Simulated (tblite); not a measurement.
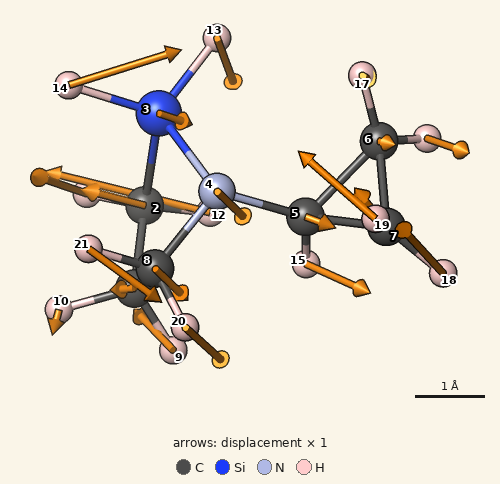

A relaxation of C6H13NSi. The starting structure is drawn; orange arrows show the displacements, at their true length. The two geometries are superimposed by the best rigid fit.

Style: ball-and-stick. Shown at a tilt.

Theory: tblite, GFN2-xTB geometry optimisation, gas phase. 

Question: Which element moves most?

Answer: Hydrogen: up to 2.51 Å, against 1.24 Å for nitrogen.

Question: What did the optimiser do to the structure, and how much energy did it gain?

Answer: An H atom moves most after the best rigid fit: 2.51 Å. Largest moves by element: H 2.51 Å, N 1.24 Å, C 1.14 Å, Si 0.72 Å. Some distances before and after: N–Si 1.795 → 1.717 Å, C–C 1.472 → 1.525 Å, C–H 1.137 → 1.092 Å, C–N 1.457 → 1.416 Å. Bond angles that change, for instance: Si–N–C 109.1° → 127.8°, Si–N–C 98.2° → 113.6°, C–C–H 111.5° → 118.8°. Among other motions, torsion angles change about C–Si by about 55°, C–C by about 55°, C–C by about 20°. The energy falls by 1.170 eV in 147 geometry steps. The run took 1.1 s on 1 thread of Arm Neoverse V2, with other jobs on the host.
